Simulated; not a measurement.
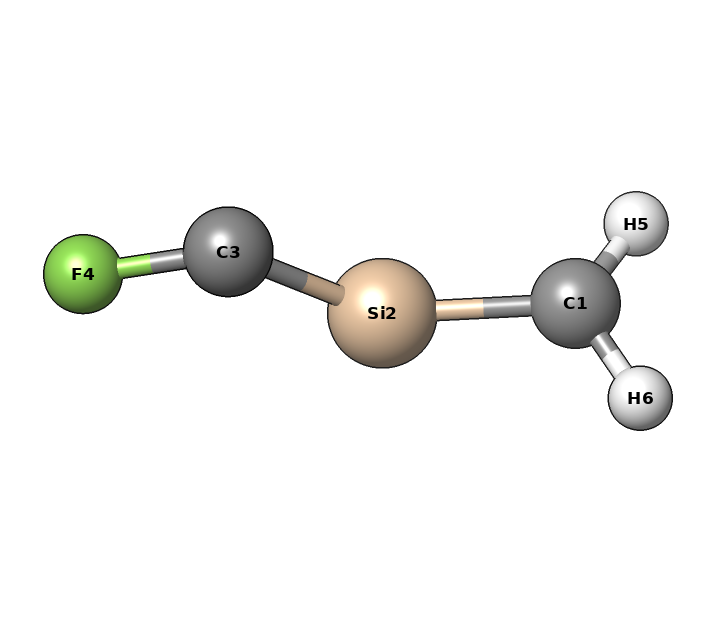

Numbered structure. The species has charge −1 and is a spin singlet. The computed structure is the end point of a PBE-D4/def2-SVPD optimisation. No frequency run is at hand to confirm it as a minimum.

Q: What is the geometry at C3?

A: C3 has 2 neighbours (Si2 at 1.76, F4 at 1.39 Å); the arrangement is bent.

Q: Describe the coordination of atom 2.

A: Si2 has 2 neighbours (C1 at 1.77, C3 at 1.76 Å); the arrangement is bent.

Q: What is the dihedral angle C1–Si2–C3–F4?

A: 178° in size, that is anti.

Time and hardware: the calculation behind this (6 atoms in its input) took 23 s (wall time) on 2 threads of Arm Neoverse V2. The host was shared, and the program was a development build.
